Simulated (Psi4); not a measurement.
## SiH₃OF: single-point calculation

System: SiH₃OF, SMILES O[SiH2]F.
Method: B2PLYP/aug-cc-pVDZ, RKS (Psi4 1.11).

The geometry comes from this level: PBE0-D4/def2-TZVP.

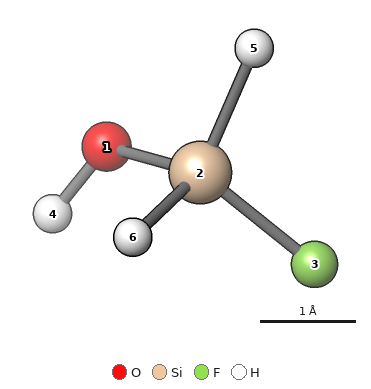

**Figure 1.** The input geometry (ball-and-stick view, seen at a tilt; atoms are numbered from 1 in the order of the input). Bond lengths as drawn: F–Si 1.60 Å, H–O 0.96 Å, H–Si 1.47 to 1.48 Å and O–Si 1.63 Å.

Key numbers

| quantity | value |
| --- | --- |
| outcome | converged |
| total energy | −466.228527 hartree |
| SCF energy | −466.061467 hartree |
| basis functions | 100 |
| HOMO | −10.76 eV |
| LUMO | 0.16 eV |
| hardware | 1 thread of Intel Xeon (Granite Rapids), 16 GiB of memory available, shared host |
| wall time | 11 s |
| peak memory | 1.2 GiB |

The input (calc.py)
```python
import psi4

psi4.set_memory('1600 MB')
psi4.set_num_threads(1)
psi4.core.set_output_file('output.dat', False)

mol = psi4.geometry("""
O     -0.853500    -0.209200    -0.924100
Si     0.378300    -0.009300     0.123900
F      0.180800    -0.922800     1.417800
H     -1.714200     0.150200    -0.705600
H      1.595600    -0.458500    -0.575800
H      0.455100     1.385600     0.617600
units angstrom
symmetry c1
""")

psi4.set_options({
    'basis': 'aug-cc-pVDZ',
    'puream': True,
    'scf_type': 'direct',
    'dft_radial_points': 99,
    'dft_spherical_points': 590,
    'num_frozen_docc': 7,
    'ints_tolerance': 1e-10,
    'maxiter': 60,
})

e = psi4.energy("b2plyp")
print(f'b2plyp energy: {e:.10f} Eh')
```

Launched with:
```bash
python calc.py
```

Log
```
=> Loading Basis Set <=

    Name: AUG-CC-PVDZ
    Role: ORBITAL
    Keyword: BASIS

         ---------------------------------------------------------
                                   SCF
                              RKS Reference
                        1 Threads,   1525 MiB Core
         ---------------------------------------------------------

  ==> Geometry <==

    Molecular point group: c1
    Full point group: C1

    Geometry (in Angstrom), charge = 0, multiplicity = 1:

       Center              X                  Y                   Z               Mass
    ------------   -----------------  -----------------  -----------------  -----------------
         O           -0.864198837733     0.094651915981    -1.150672808417    15.994914619570
         SI           0.367601162267     0.294551915981    -0.102672808417    27.976926534650
         F            0.170101162267    -0.618948084019     1.191227191583    18.998403162730
         H           -1.724898837733     0.454051915981    -0.932172808417     1.007825032230
         H            1.584901162267    -0.154648084019    -0.802372808417     1.007825032230
         H            0.444401162267     1.689451915981     0.391027191583     1.007825032230

  Running in c1 symmetry.

  Rotational constants: A =      0.80657  B =      0.24856  C =      0.20704 [cm^-1]
  Rotational constants: A =  24180.35773  B =   7451.51440  C =   6206.79182 [MHz]
  Nuclear repulsion =  119.528429804854525

  Charge       = 0
  Multiplicity = 1
  Electrons    = 34
  Nalpha       = 17
  Nbeta        = 17

  ==> Algorithm <==

  SCF Algorithm Type is DIRECT.
  DIIS enabled.
  MOM disabled.
  Fractional occupation disabled.
  Guess Type is SAD.
  Energy threshold   = 1.00e-06
  Density threshold  = 1.00e-06
  Integral threshold = 1.00e-10

  ==> Primary Basis <==

  Basis Set: AUG-CC-PVDZ
    Blend: AUG-CC-PVDZ
    Number of shells: 44
    Number of basis functions: 100
    Number of Cartesian functions: 106
    Spherical Harmonics?: true
    Max angular momentum: 2

  ==> DFT Potential <==

   => LibXC <=

    Version 7.1.2

   => Composite Functional: B2PLYP <=

    B2PLYP Double Hybrid Exchange-Correlation Functional

    Deriv               =              1
    GGA                 =           TRUE
    Meta                =          FALSE

    Exchange Hybrid     =           TRUE
    MP2 Hybrid          =           TRUE

   => Exchange Functionals <=

    0.4700     XC_GGA_X_B88

   => Exact (HF) Exchange <=

    0.5300               HF

   => Correlation Functionals <=

    0.7300     XC_GGA_C_LYP

   => MP2 Correlation <=

    0.2700       MP2

   => LibXC Density Thresholds  <==

    XC_GGA_C_LYP:  1.00E-14
    XC_GGA_X_B88:  1.00E-15

   => Molecular Quadrature <=

    Radial Scheme          =       TREUTLER
    Pruning Scheme         =           NONE
    Nuclear Scheme         =       TREUTLER

    Blocking Scheme        =         OCTREE
    BS radius alpha        =              1
    Pruning alpha          =              1
    Radial Points          =             99
    Spherical Points       =            590
    Total Points           =         339204
    Total Blocks           =           2511
    Max Points             =            256
    Max Functions          =            100
    Weights Tolerance      =       1.00E-15

   => Loading Basis Set <=

    Name: (AUG-CC-PVDZ AUX)
    Role: JKFIT
    Keyword: DF_BASIS_SCF

  Starting with a DF guess...

  ==> Integral Setup <==

  DFHelper Memory: AOs need 0.032 GiB; user supplied 0.221 GiB.
  SCF_SUBTYPE=INCORE selected. In-core MEM_DF algorithm will be used.
  Using in-core AOs.

  ==> MemDFJK: Density-Fitted J/K Matrices <==

    J tasked:                   Yes
    K tasked:                   Yes
    wK tasked:                   No
    Memory [MiB]:               226
    Algorithm:                 Core
    Schwarz Cutoff:           1E-10
    Mask sparsity (%):       0.0000
    Fitting Condition:        1E-10

   => Auxiliary Basis Set <=

  Basis Set: (AUG-CC-PVDZ AUX)
    Blend: AUG-CC-PVDZ-JKFIT
    Number of shells: 132
    Number of basis functions: 396
    Number of Cartesian functions: 457
    Spherical Harmonics?: true
    Max angular momentum: 3

  Cached 100.0% of DFT collocation blocks in 0.897 [GiB].

  Minimum eigenvalue in the overlap matrix is 5.3612719292E-04.
  Reciprocal condition number of the overlap matrix is 6.6594737052E-05.
    Using symmetric orthogonalization.

  ==> Pre-Iterations <==

  SCF Guess: Superposition of Atomic Densities via on-the-fly atomic UHF (no occupation information).

   -------------------------
    Irrep   Nso     Nmo
   -------------------------
     A        100     100
   -------------------------
    Total     100     100
   -------------------------

  ==> Iterations <==

                           Total Energy        Delta E     RMS |[F,P]|

   @DF-RKS iter SAD:  -465.40260375488515   -4.65403e+02   0.00000e+00
   @DF-RKS iter   1:  -465.90638995276413   -5.03786e-01   6.53883e-03 ADIIS/DIIS
   @DF-RKS iter   2:  -465.85324155777460    5.31484e-02   7.59577e-03 ADIIS/DIIS
   @DF-RKS iter   3:  -466.06091037606222   -2.07669e-01   3.38629e-04 ADIIS/DIIS
   @DF-RKS iter   4:  -466.06125694967352   -3.46574e-04   2.20225e-04 ADIIS/DIIS
   @DF-RKS iter   5:  -466.06141354033389   -1.56591e-04   3.74954e-05 DIIS
   @DF-RKS iter   6:  -466.06141934144057   -5.80111e-06   6.35383e-06 DIIS
   @DF-RKS iter   7:  -466.06141958383733   -2.42397e-07   7.28248e-07 DIIS

  DF guess converged.

  ==> DirectJK: Integral-Direct J/K Matrices <==

    J tasked:                  Yes
    K tasked:                  Yes
    wK tasked:                  No
    Integrals threads:           1
    Screening Type:           CSAM
    Screening Cutoff:        1E-10
    Incremental Fock:           No

   @RKS iter   8:  -466.06146664378207   -4.66061e+02   2.37235e-06 DIIS
   @RKS iter   9:  -466.06146667470659   -3.09245e-08   6.29145e-07 DIIS
  Energy and wave function converged.

  ==> Post-Iterations <==

   Electrons on quadrature grid:
      Ntotal   =   33.9999981878 ; deviation = -1.812e-06

    Orbital Energies [Eh]
    ---------------------

    Doubly Occupied:

       1A    -67.323670     2A    -25.370039     3A    -19.763158
       4A     -5.704231     5A     -3.960177     6A     -3.958388
       7A     -3.956732     8A     -1.362029     9A     -1.172439
      10A     -0.679794    11A     -0.603843    12A     -0.546775
      13A     -0.545383    14A     -0.505422    15A     -0.459656
      16A     -0.432973    17A     -0.395492

    Virtual:

      18A      0.005960    19A      0.027232    20A      0.029696
      21A      0.043161    22A      0.055453    23A      0.071452
      24A      0.101526    25A      0.108395    26A      0.118814
      27A      0.152719    28A      0.163487    29A      0.169174
      30A      0.176254    31A      0.183882    32A      0.211986
      33A      0.220107    34A      0.260214    35A      0.264264
      36A      0.277274    37A      0.292556    38A      0.304575
      39A      0.319155    40A      0.325497    41A      0.343189
      42A      0.385868    43A      0.397280    44A      0.405495
      45A      0.449100    46A      0.463887    47A      0.485241
      48A      0.493105    49A      0.514786    50A      0.526607
      51A      0.574608    52A      0.591616    53A      0.618035
      54A      0.651995    55A      0.668245    56A      0.679456
      57A      0.771249    58A      0.853218    59A      0.867142
      60A      0.899028    61A      0.925769    62A      1.000378
      63A      1.059240    64A      1.118168    65A      1.127670
      66A      1.184443    67A      1.258772    68A      1.327415
      69A      1.337490    70A      1.385659    71A      1.413962
      72A      1.430560    73A      1.471066    74A      1.510677
      75A      1.524964    76A      1.576677    77A      1.694628
      78A      1.776731    79A      1.798871    80A      1.932332
      81A      1.942018    82A      2.025906    83A      2.054128
      84A      2.128060    85A      2.208170    86A      2.235222
      87A      2.309322    88A      2.546820    89A      2.760491
      90A      2.958897    91A      3.428003    92A      3.447413
      93A      3.483796    94A      3.503812    95A      3.976811
      96A      4.657164    97A      4.663368    98A      4.767193
      99A      4.782798   100A      4.824646

    Final Occupation by Irrep:
              A
    DOCC [    17 ]
    NA   [    17 ]
    NB   [    17 ]

  @RKS Final Energy:  -466.06146667470659

   => Energetics <=

    Nuclear Repulsion Energy =            119.5284298048545253
    One-Electron Energy =                -883.5925958585185072
    Two-Electron Energy =                 317.6881133520253684
    DFT Exchange-Correlation Energy =     -19.6854139730680018
    Empirical Dispersion Energy =           0.0000000000000000
    VV10 Nonlocal Energy =                  0.0000000000000000
    Total Energy =                       -466.0614666747065939

Computation Completed

Properties will be evaluated at   0.000000,   0.000000,   0.000000 [a0]

Properties computed using the SCF density matrix

 Multipole Moments:

 ------------------------------------------------------------------------------------
     Multipole            Electronic (a.u.)      Nuclear  (a.u.)        Total (a.u.)
 ------------------------------------------------------------------------------------

 L = 1.  Multiply by 2.5417464519 to convert [e a0] to [Debye]
 Dipole X            :         -0.3932732            0.1287650           -0.2645082
 Dipole Y            :         -1.8763141            2.4552553            0.5789412
 Dipole Z            :          2.2536057           -2.3910241           -0.1374184
 Magnitude           :                                                    0.6511692

 ------------------------------------------------------------------------------------

	total time  =         10 seconds =       0.17 minutes

   => Loading Basis Set <=

    Name: (AUG-CC-PVDZ AUX)
    Role: RIFIT
    Keyword: DF_BASIS_MP2

	 --------------------------------------------------------
	                          DF-MP2
	      2nd-Order Density-Fitted Moller-Plesset Theory
	              RMP2 Wavefunction,   1 Threads

	 --------------------------------------------------------

   => Auxiliary Basis Set <=

  Basis Set: (AUG-CC-PVDZ AUX)
    Blend: AUG-CC-PVDZ-RI
    Number of shells: 99
    Number of basis functions: 305
    Number of Cartesian functions: 357
    Spherical Harmonics?: true
    Max angular momentum: 3

	 --------------------------------------------------------
	                 NBF =   100, NAUX =   305
	 --------------------------------------------------------
	   CLASS    FOCC     OCC    AOCC    AVIR     VIR    FVIR
	   PAIRS       7      17      10      83      83       0
	 --------------------------------------------------------

	-----------------------------------------------------------
	 ==================> DF-MP2 Energies <====================
	-----------------------------------------------------------
	 Reference Energy          =    -466.0614666747065939 [Eh]
	 Singles Energy            =      -0.0000000000000000 [Eh]
	 Same-Spin Energy          =      -0.1575804546637807 [Eh]
	 Opposite-Spin Energy      =      -0.4611599101755058 [Eh]
	 Correlation Energy        =      -0.6187403648392865 [Eh]
	 Total Energy              =    -466.6802070395459054 [Eh]
	-----------------------------------------------------------
	 ================> DF-SCS-MP2 Energies <==================
	-----------------------------------------------------------
	 SCS Same-Spin Scale       =       0.3333333333333333 [-]
	 SCS Opposite-Spin Scale   =       1.2000000000000000 [-]
	 SCS Same-Spin Energy      =      -0.0525268182212602 [Eh]
	 SCS Opposite-Spin Energy  =      -0.5533918922106070 [Eh]
	 SCS Correlation Energy    =      -0.6059187104318673 [Eh]
	 SCS Total Energy          =    -466.6673853851384592 [Eh]
	-----------------------------------------------------------

    B2PLYP Energy Summary
    ---------------------
    DFT Reference Energy                  =  -466.0614666747065939
    Scaled MP2 Correlation                =    -0.1670598985066074
    @Final double-hybrid DFT total energy =  -466.2285265732131734

	total time  =          0 seconds =       0.00 minutes
```

Standard output
```
b2plyp energy: -466.2285265732 Eh
```

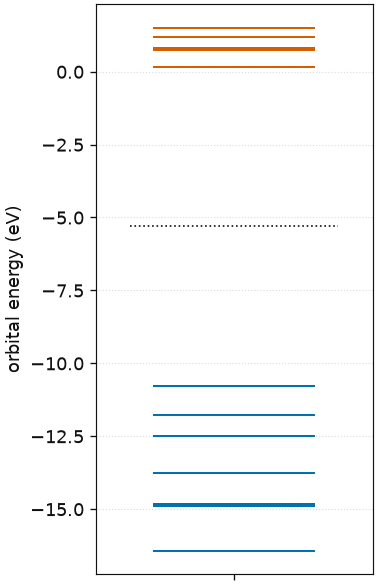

**Figure 2.** Orbital energies near the frontier; the dotted line parts filled from empty levels, and levels within 0.02 eV of each other stand side by side. Highest filled −10.76 eV, lowest empty 0.16 eV, 10.92 eV apart.
